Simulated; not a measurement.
# AlSi2B4: what a guessed cell relaxes into

Aim: relax a trial structure of AlSi2B4 and see where it ends.

Program: an electronic-structure code. Level of theory: DFT PBE, scalar-relativistic, plane waves, PAW. These are calculated values, not measurements.

**1. Starting point**

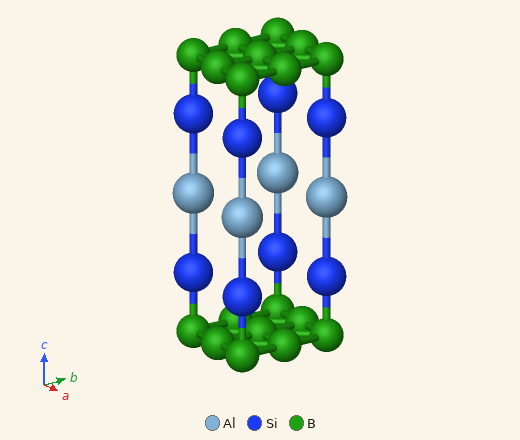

Start, viewed slightly off an axis; aluminium light blue, silicon blue, boron green. Atoms on the faces are drawn again on the opposite ones.

Coordinates:

```xyz
7
Lattice="3.4746 0.0000 0.0000 -1.7373 3.0091 0.0000 0.0000 0.0000 7.2569" Properties=species:S:1:pos:R:3 pbc="T T T"
Al    0.0000    0.0000    3.6284
Si    0.0000    0.0000    5.7138
Si    0.0000    0.0000    1.5431
B     0.0000    0.0000    0.0000
B     1.7373    0.0000    0.0000
B    -0.8687    1.5046    0.0000
B     0.8687    1.5046    0.0000
```

The cell is invented: random cell by space group and Wyckoff sites (P6/mmm, No. 191). The dimensions are guesses.

**2. Probe: one point on a coarse mesh**

File input.yaml:

```yaml
crystal:
  lattice:
    - [3.47461515, 0.0, 0.0]
    - [-1.73730758, 3.00910499, 0.0]
    - [0.0, 0.0, 7.25686095]
  atoms:
    - { symbol: Al, position: [0.0, 0.0, 0.5] }
    - { symbol: Si, position: [0.0, 0.0, 0.78735853] }
    - { symbol: Si, position: [0.0, 0.0, 0.21264147] }
    - { symbol: B, position: [0.0, 0.0, 0.0] }
    - { symbol: B, position: [0.5, 0.0, 0.0] }
    - { symbol: B, position: [0.0, 0.5, 0.0] }
    - { symbol: B, position: [0.5, 0.5, 0.0] }
basis:
  ecutwfc: 420
kpoints:
  mp_grid: { grid: [6, 6, 4] }
hamiltonian:
  xc: pbe
scf:
  occupations: { method: gaussian, width: 0.1 }
  lower_state_search: "off"
output:
  forces: true
  stress: true
  eigenvalues: true
```

The run is started by

```sh
$ dft run input.yaml --threads 1 --pin off --max-ram 2048MiB --backend cpu --events-out ev --progress --plain --runs-dir out
```

What it wrote, shortened:

```text
[...]
SCF converged after 7 iterations
Free energy (F): -2416.679465 eV
[...]
E sigma→0 (E₀):  -2416.667757 eV
Entropy (-TS):   -0.023416 eV (-3.345 meV/atom)
Fermi energy:    9.616589 eV
[...]
--- Forces (eV/Å), atoms counted from 1 ---
  atom   1  Al     0.00000000    -0.00000000     0.00000000
  atom   2  Si     0.00000000     0.00000000   -10.99997255
  atom   3  Si     0.00000000    -0.00000000    10.99997255
  atom   4  B      0.00000000     0.00000000     0.00000000
  atom   5  B      0.00000000     0.00000000     0.00000000
  atom   6  B      0.00000000     0.00000000     0.00000000
  atom   7  B     -0.00000000     0.00000000     0.00000000
[...]
--- Stress (GPa, compression-positive) ---
       26.875856       0.000000       0.000000
        0.000000      26.875856       0.000000
        0.000000       0.000000     137.148773
  P = ⅓ Tr σ = 63.6335 GPa (636.335 kbar)
--- Band table (eV; the first three rows and the last of 21) ---
  k-point 0: bands = ["-9.4029", "-3.5249", "-0.7473", "-0.7473", "0.0904", "0.9696", "3.8750", "6.5136", "8.2704", "8.8853", "8.8853", "9.3911", "11.1674", "11.1674", "12.3495", "12.3495", "12.8697", "12.8697", "14.3292"]
[...]
```

Run time: 2 s. Hardware: 1 thread of Arm Neoverse V2, shared host; peak memory 0.31 GiB.

From the probe: pressure 63.6 GPa, largest force 11.00 eV/Å, gap on this mesh none (metal). A guess like this is first relaxed loosely on the coarse mesh.

(Part 1 of 4 ends here.)
